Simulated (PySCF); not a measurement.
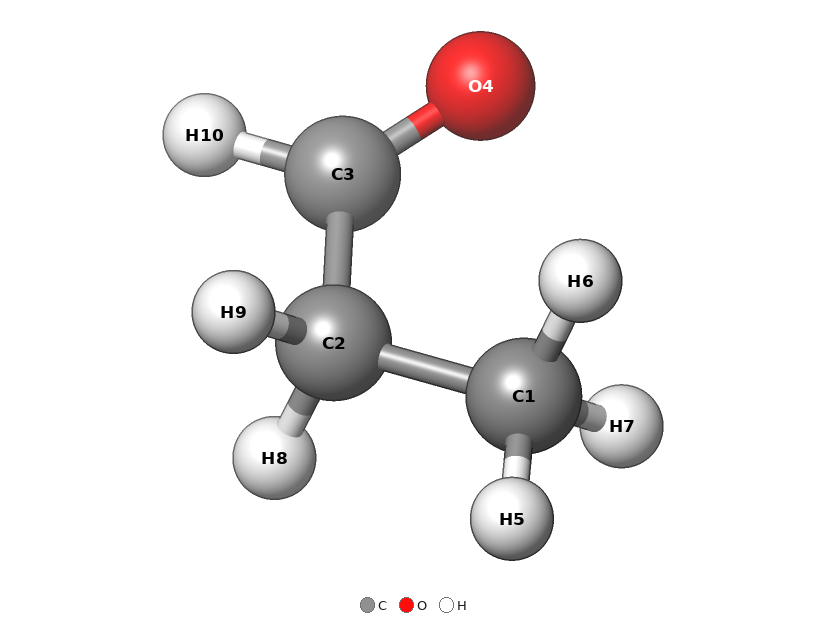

Atoms carry their numbers in the input. The computed structure is the end point of a GFN2-xTB optimisation. No frequency run is at hand to confirm it as a minimum.

Describe the coordination of atom 3.

Answer. C3 has 3 neighbours (C2 at 1.50, O4 at 1.20, H10 at 1.11 Å); the arrangement is trigonal planar.

What is the geometry at C1?

Answer. C1 has 4 neighbours (C2 at 1.52, H5 at 1.09, H6 at 1.09, H7 at 1.09 Å); the arrangement is tetrahedral.

Describe the coordination of atom 2.

Answer. C2 has 4 neighbours (C1 at 1.52, C3 at 1.50, H8 at 1.09, H9 at 1.09 Å); the arrangement is tetrahedral.

What is the dihedral angle C1–C2–C3–O4?

Answer. 0° in size, that is syn (eclipsed).

Time and hardware: the TDDFT CAM-B3LYP/def2-SVPD run behind this (10 atoms in its input) took 10 s (wall time) on one thread (processor not recorded).
